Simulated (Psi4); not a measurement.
## Run report: Si2H4F2, frequency calculation

- system: Si2H4F2
- method: PBE0/6-31G, RKS, dispersion D4 (Psi4 1.11)

The geometry was optimised with PBE0/6-31G (4 decimals).

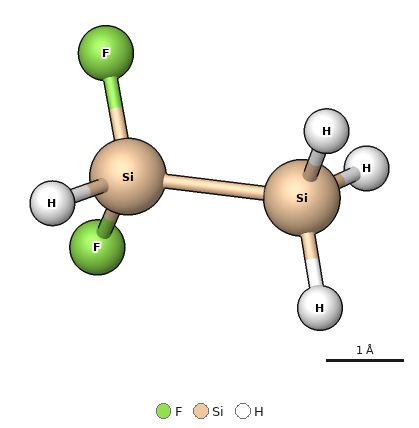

*The input geometry (ball-and-stick view, seen at a tilt).*

## Input file (run_ase.py)
```python
import numpy as np
from ase.calculators.psi4 import Psi4
from ase.io import read
from ase.vibrations import Vibrations

a = read('f2h4si2.sdf')
calc = Psi4(atoms=a, method='pbe0-d4', basis='6-31G', memory='1600MB', num_threads=1, charge=0, multiplicity=1, label='calc', reference='rks')
a.calc = calc

vib = Vibrations(a, delta=0.005)
vib.run()
vib.summary()
```

## File f2h4si2.sdf
```

     RDKit          3D

  8  7  0  0  0  0  0  0  0  0999 V2000
    0.9404   -1.0221    1.8314 F   0  0  0  0  0  0  0  0  0  0  0  0
    1.0457   -0.2489    0.3280 Si  0  0  0  0  0  4  0  0  0  0  0  0
    1.6907   -1.4026   -0.7307 F   0  0  0  0  0  0  0  0  0  0  0  0
   -1.0950    0.3767   -0.3832 Si  0  0  0  0  0  4  0  0  0  0  0  0
    2.0626    0.8450    0.4612 H   0  0  0  0  0  0  0  0  0  0  0  0
   -1.6478    1.3605    0.6052 H   0  0  0  0  0  0  0  0  0  0  0  0
   -0.9798    1.0346   -1.7268 H   0  0  0  0  0  0  0  0  0  0  0  0
   -1.9812   -0.8268   -0.4697 H   0  0  0  0  0  0  0  0  0  0  0  0
  2  1  1  0
  3  2  1  0
  4  2  1  0
  5  2  1  0
  6  4  1  0
  7  4  1  0
  8  4  1  0
M  END
$$$$
```

Launch command:
```bash
python run_ase.py
```

## Output
```
gradient() will perform analytic gradient computation.

   => Loading Basis Set <=

    Name: 6-31G
    Role: ORBITAL
    Keyword: BASIS

   => PBE0-D4(BJ,EEQ)ATM: Empirical Dispersion <=

        a1 =       0.400856
        a2 =       5.029288
       alp =      16.000000
        s6 =       1.000000
        s8 =       1.200655
        s9 =       1.000000
        ga =       3.000000
        gc =       2.000000
        wf =       6.000000

         ---------------------------------------------------------
                                   SCF
                              RKS Reference
                        1 Threads,   1525 MiB Core
         ---------------------------------------------------------

  ==> Geometry <==

    Molecular point group: c1
    Full point group: C1

    Geometry (in Angstrom), charge = 0, multiplicity = 1:

       Center              X                  Y                   Z               Mass
    ------------   -----------------  -----------------  -----------------  -----------------
         F            0.470504192547    -0.613271752617     1.645311538804    18.998403162730
         SI           0.575804192547     0.159928247383     0.141911538804    27.976926534650
         F            1.220804192547    -0.993771752617    -0.916788461196    18.998403162730
         SI          -1.564895807453     0.785528247383    -0.569288461196    27.976926534650
         H            1.592704192547     1.253828247383     0.275111538804     1.007825032230
         H           -2.117695807453     1.769328247383     0.419111538804     1.007825032230
         H           -1.449695807453     1.443428247383    -1.912888461196     1.007825032230
         H           -2.451095807453    -0.417971752617    -0.650788461196     1.007825032230

  Running in c1 symmetry.

  Rotational constants: A =      0.19394  B =      0.09075  C =      0.06936 [cm^-1]
  Rotational constants: A =   5814.06825  B =   2720.61373  C =   2079.49703 [MHz]
  Nuclear repulsion =  220.092007854486667

  Charge       = 0
  Multiplicity = 1
  Electrons    = 50
  Nalpha       = 25
  Nbeta        = 25

  ==> Algorithm <==

  SCF Algorithm Type is DF.
  DIIS enabled.
  MOM disabled.
  Fractional occupation disabled.
  Guess Type is SAD.
  Energy threshold   = 1.00e-08
  Density threshold  = 1.00e-08
  Integral threshold = 1.00e-12

  ==> Primary Basis <==

  Basis Set: 6-31G
    Blend: 6-31G
    Number of shells: 32
    Number of basis functions: 52
    Number of Cartesian functions: 52
    Spherical Harmonics?: false
    Max angular momentum: 1

  ==> DFT Potential <==

   => LibXC <=

    Version 7.1.2

   => Composite Functional: PBE0-D4BJEEQATM <=

    PBE0-d4bjeeqatm Hyb-GGA Exchange-Correlation Functional

    Deriv               =              1
    GGA                 =           TRUE
    Meta                =          FALSE

    Exchange Hybrid     =           TRUE
    MP2 Hybrid          =          FALSE

   => Exchange Functionals <=

    0.7500   Perdew, Burke & Ernzerhof

   => Exact (HF) Exchange <=

    0.2500               HF

   => Correlation Functionals <=

    1.0000   Perdew, Burke & Ernzerhof

   => LibXC Density Thresholds  <==

    XC_HYB_GGA_XC_PBEH:  1.00E-15

   => Molecular Quadrature <=

    Radial Scheme          =       TREUTLER
    Pruning Scheme         =           NONE
    Nuclear Scheme         =       TREUTLER

    Blocking Scheme        =         OCTREE
    BS radius alpha        =              1
    Pruning alpha          =              1
    Radial Points          =             75
    Spherical Points       =            302
    Total Points           =         173286
    Total Blocks           =           1342
    Max Points             =            256
    Max Functions          =             50
    Weights Tolerance      =       1.00E-15

   => Loading Basis Set <=

    Name: (6-31G AUX)
    Role: JKFIT
    Keyword: DF_BASIS_SCF

  ==> Integral Setup <==

  DFHelper Memory: AOs need 0.013 GiB; user supplied 0.927 GiB.
  SCF_SUBTYPE=INCORE selected. In-core MEM_DF algorithm will be used.
  Using in-core AOs.

  ==> MemDFJK: Density-Fitted J/K Matrices <==

    J tasked:                   Yes
    K tasked:                   Yes
    wK tasked:                   No
    Memory [MiB]:               949
    Algorithm:                 Core
    Schwarz Cutoff:           1E-12
    Mask sparsity (%):       3.1065
    Fitting Condition:        1E-10

   => Auxiliary Basis Set <=

  Basis Set: (6-31G AUX)
    Blend: CC-PVDZ-JKFIT
    Number of shells: 156
    Number of basis functions: 522
    Number of Cartesian functions: 522
    Spherical Harmonics?: false
    Max angular momentum: 3

  Cached 100.0% of DFT collocation blocks in 0.190 [GiB].

  Minimum eigenvalue in the overlap matrix is 8.5092582136E-03.
  Reciprocal condition number of the overlap matrix is 2.1267719706E-03.
    Using symmetric orthogonalization.

  ==> Pre-Iterations <==

  SCF Guess: Superposition of Atomic Densities via on-the-fly atomic UHF (no occupation information).

   -------------------------
    Irrep   Nso     Nmo
   -------------------------
     A         52      52
   -------------------------
    Total      52      52
   -------------------------

  ==> Iterations <==

                           Total Energy        Delta E     RMS |[F,P]|

   @DF-RKS iter SAD:  -779.90375451809132   -7.79904e+02   0.00000e+00
   @DF-RKS iter   1:  -780.49861156881002   -5.94857e-01   9.44728e-03 ADIIS/DIIS
   @DF-RKS iter   2:  -780.39684174450520    1.01770e-01   1.45442e-02 ADIIS/DIIS
   @DF-RKS iter   3:  -780.58682813617600   -1.89986e-01   7.05503e-04 ADIIS/DIIS
   @DF-RKS iter   4:  -780.58790115388661   -1.07302e-03   1.83189e-04 ADIIS/DIIS
   @DF-RKS iter   5:  -780.58796589068481   -6.47368e-05   2.95301e-05 DIIS
   @DF-RKS iter   6:  -780.58796708420675   -1.19352e-06   3.68637e-06 DIIS
   @DF-RKS iter   7:  -780.58796710784395   -2.36372e-08   2.17185e-06 DIIS
   @DF-RKS iter   8:  -780.58796711183152   -3.98757e-09   6.47485e-07 DIIS
   @DF-RKS iter   9:  -780.58796711231241   -4.80895e-10   6.64291e-08 DIIS
   @DF-RKS iter  10:  -780.58796711231935   -6.93490e-12   1.28300e-08 DIIS
   @DF-RKS iter  11:  -780.58796711232060   -1.25056e-12   1.61020e-09 DIIS
  Energy and wave function converged.

  ==> Post-Iterations <==

   Electrons on quadrature grid:
      Ntotal   =   49.9999888852 ; deviation = -1.111e-05

    Orbital Energies [Eh]
    ---------------------

    Doubly Occupied:

       1A    -66.367274     2A    -66.269103     3A    -24.765691
       4A    -24.765595     5A     -5.448185     6A     -5.364765
       7A     -3.783122     8A     -3.781467     9A     -3.778902
      10A     -3.697437    11A     -3.696904    12A     -3.696824
      13A     -1.207756    14A     -1.191787    15A     -0.621766
      16A     -0.560794    17A     -0.477691    18A     -0.473441
      19A     -0.450854    20A     -0.416149    21A     -0.409853
      22A     -0.403850    23A     -0.389766    24A     -0.389462
      25A     -0.331679

    Virtual:

      26A     -0.013998    27A     -0.002670    28A      0.011056
      29A      0.075255    30A      0.089940    31A      0.090307
      32A      0.141676    33A      0.176881    34A      0.217082
      35A      0.222177    36A      0.234243    37A      0.247243
      38A      0.298924    39A      0.310715    40A      0.403039
      41A      0.947870    42A      0.968334    43A      0.979084
      44A      0.995501    45A      1.217988    46A      1.229853
      47A      1.286909    48A      1.374013    49A      1.380799
      50A      1.406148    51A      1.629322    52A      1.938805

    Final Occupation by Irrep:
              A
    DOCC [    25 ]
    NA   [    25 ]
    NB   [    25 ]

  @DF-RKS Final Energy:  -780.58796711232060

   => Energetics <=

    Nuclear Repulsion Energy =            220.0920078544866669
    One-Electron Energy =               -1521.6099320817738771
    Two-Electron Energy =                 569.2160107123567059
    DFT Exchange-Correlation Energy =     -48.2814071688260498
    Empirical Dispersion Energy =          -0.0046464285640053
    VV10 Nonlocal Energy =                  0.0000000000000000
    Total Energy =                       -780.5879671123205981

Computation Completed

Properties will be evaluated at   0.000000,   0.000000,   0.000000 [a0]

Properties computed using the SCF density matrix

 Multipole Moments:

 ------------------------------------------------------------------------------------
     Multipole            Electronic (a.u.)      Nuclear  (a.u.)        Total (a.u.)
 ------------------------------------------------------------------------------------

 L = 1.  Multiply by 2.5417464519 to convert [e a0] to [Debye]
 Dipole X            :          5.2158554           -5.7661031           -0.5502477
 Dipole Y            :         -4.2512038            5.3320746            1.0808708
 Dipole Z            :          2.1253778           -2.4491286           -0.3237508
 Magnitude           :                                                    1.2553362

 ------------------------------------------------------------------------------------

	total time  =          5 seconds =       0.08 minutes

         ------------------------------------------------------------
                                   SCF GRAD
         ------------------------------------------------------------

  ==> Geometry <==

    Molecular point group: c1
    Full point group: C1

    Geometry (in Angstrom), charge = 0, multiplicity = 1:

       Center              X                  Y                   Z               Mass
    ------------   -----------------  -----------------  -----------------  -----------------
         F            0.470504192547    -0.613271752617     1.645311538804    18.998403162730
         SI           0.575804192547     0.159928247383     0.141911538804    27.976926534650
         F            1.220804192547    -0.993771752617    -0.916788461196    18.998403162730
         SI          -1.564895807453     0.785528247383    -0.569288461196    27.976926534650
         H            1.592704192547     1.253828247383     0.275111538804     1.007825032230
         H           -2.117695807453     1.769328247383     0.419111538804     1.007825032230
         H           -1.449695807453     1.443428247383    -1.912888461196     1.007825032230
         H           -2.451095807453    -0.417971752617    -0.650788461196     1.007825032230

  Nuclear repulsion =  220.092007854486667

  ==> Basis Set <==

  Basis Set: 6-31G
    Blend: 6-31G
    Number of shells: 32
    Number of basis functions: 52
    Number of Cartesian functions: 52
    Spherical Harmonics?: false
    Max angular momentum: 1

  ==> DFJKGrad: Density-Fitted SCF Gradients <==

    Gradient:                    1
    J tasked:                  Yes
    K tasked:                  Yes
    wK tasked:                  No
    Integrals threads:           1
    Memory [MiB]:             1144
    Schwarz Cutoff:          1E-12
    Fitting Condition:       1E-10

   => Auxiliary Basis Set <=

  Basis Set: (6-31G AUX)
    Blend: CC-PVDZ-JKFIT
    Number of shells: 156
    Number of basis functions: 522
    Number of Cartesian functions: 522
    Spherical Harmonics?: false
    Max angular momentum: 3

  ==> DFT Potential <==

   => LibXC <=

    Version 7.1.2

   => Composite Functional: PBE0-D4BJEEQATM <=

    PBE0-d4bjeeqatm Hyb-GGA Exchange-Correlation Functional

    Deriv               =              1
    GGA                 =           TRUE
    Meta                =          FALSE

    Exchange Hybrid     =           TRUE
    MP2 Hybrid          =          FALSE

   => Exchange Functionals <=

    0.7500   Perdew, Burke & Ernzerhof

   => Exact (HF) Exchange <=

    0.2500               HF

   => Correlation Functionals <=

    1.0000   Perdew, Burke & Ernzerhof

   => LibXC Density Thresholds  <==

    XC_HYB_GGA_XC_PBEH:  1.00E-15

   => Molecular Quadrature <=

    Radial Scheme          =       TREUTLER
    Pruning Scheme         =           NONE
    Nuclear Scheme         =       TREUTLER

    Blocking Scheme        =         OCTREE
    BS radius alpha        =              1
    Pruning alpha          =              1
    Radial Points          =             75
    Spherical Points       =            302
    Total Points           =         173286
    Total Blocks           =           1342
    Max Points             =            256
    Max Functions          =             50
    Weights Tolerance      =       1.00E-15

  -Total Gradient:
     Atom            X                  Y                   Z
    ------   -----------------  -----------------  -----------------
       1        0.000113051388    -0.000092507754     0.000088978910
       2       -0.000075456600    -0.000034598533    -0.000042807489
       3        0.000169433373     0.000037803012     0.000088132139
       4       -0.000167810856    -0.000178136824    -0.000129337211
       5       -0.000183162981     0.000060747041    -0.000128209483
       6        0.000027570271     0.000022356654    -0.000125919698
       7       -0.000090616724     0.000265926993    -0.000003188507
       8        0.000138290429     0.000202245057     0.000128734775

	total time  =          2 seconds =       0.03 minutes
```

## Standard output
```
---------------------
  #    meV     cm^-1
---------------------
  0    2.3i     18.2i
  1    1.2i     10.1i
  2    0.3i      2.3i
  3    0.1i      0.8i
  4    0.8       6.5
  5    0.9       7.0
  6   12.0      97.0
  7   16.1     130.2
  8   22.9     184.7
  9   33.5     270.1
 10   52.1     420.6
 11   64.9     523.1
 12   67.2     541.9
 13   95.0     766.1
 14   98.8     796.9
 15   99.0     798.6
 16  107.0     863.2
 17  108.7     876.4
 18  112.1     904.5
 19  112.8     909.5
 20  272.1    2194.4
 21  275.2    2219.2
 22  275.4    2221.3
 23  277.1    2234.6
---------------------
Zero-point energy: 1.052 eV
```

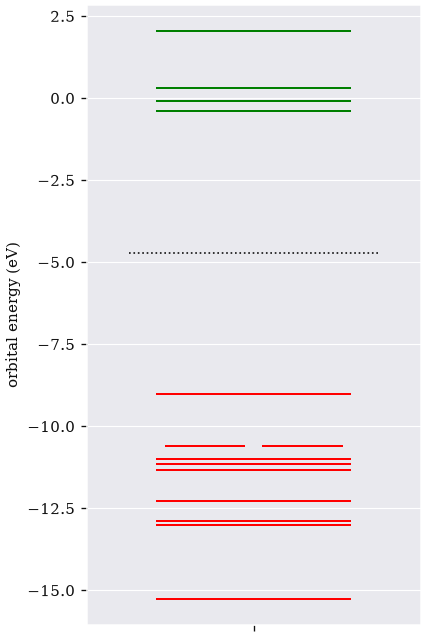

*Orbital energies near the frontier; the dotted line parts filled from empty levels, and levels within 0.02 eV of each other stand side by side.*

Highest filled −9.03 eV, lowest empty −0.38 eV, 8.65 eV apart.

## Results in brief

| quantity | value |
| --- | --- |
| outcome | converged |
| total energy | −780.587968 hartree |
| dispersion energy | −0.004646 hartree |
| basis functions | 52 |
| HOMO | −9.03 eV |
| LUMO | −0.38 eV |
| dipole moment | 3.19 D |
| hardware | 1 thread of AMD EPYC (Zen 3), 192 GiB of memory available, shared host |
| wall time | 5.5 min |
| peak memory | 1.4 GiB |
